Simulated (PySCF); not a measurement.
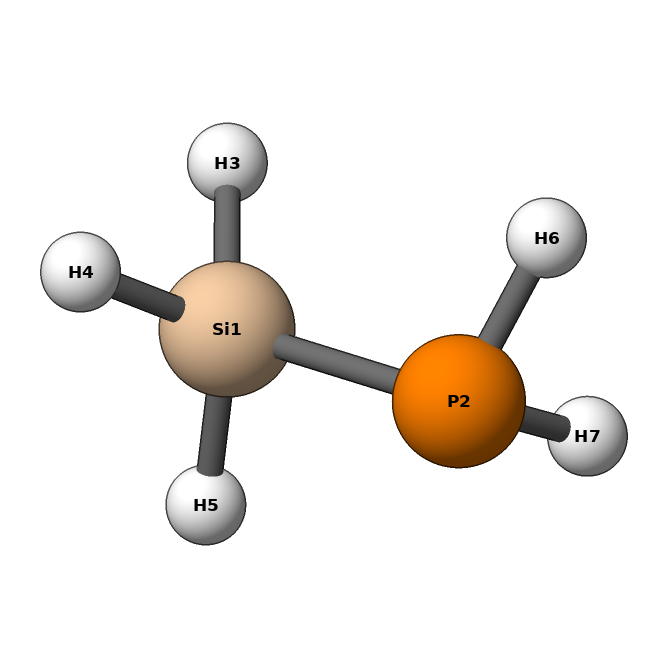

Geometry: a distorted geometry made from a computed GFN2-xTB structure, not a minimum. Properties computed with GIAO PBE0/pcSseg-1 NMR shielding, non-relativistic, gas phase (PySCF 2.14.0). Principal shieldings σ11 ≤ σ22 ≤ σ33, span Ω = σ33 − σ11, skew κ = 3(σiso − σ22)/Ω.

Give the shielding tensors of the Si atoms.

```csv
atom,σ11,σ22,σ33,σiso,Ω,κ
Si1,356.7,473.5,484.3,438.2,127.6,−0.83
```

Shieldings and span in ppm.

Time and hardware: the PBE0/pcSseg-1 NMR shielding run behind this (7 atoms in its input) took 3.6 s of wall time on one thread (processor not recorded).
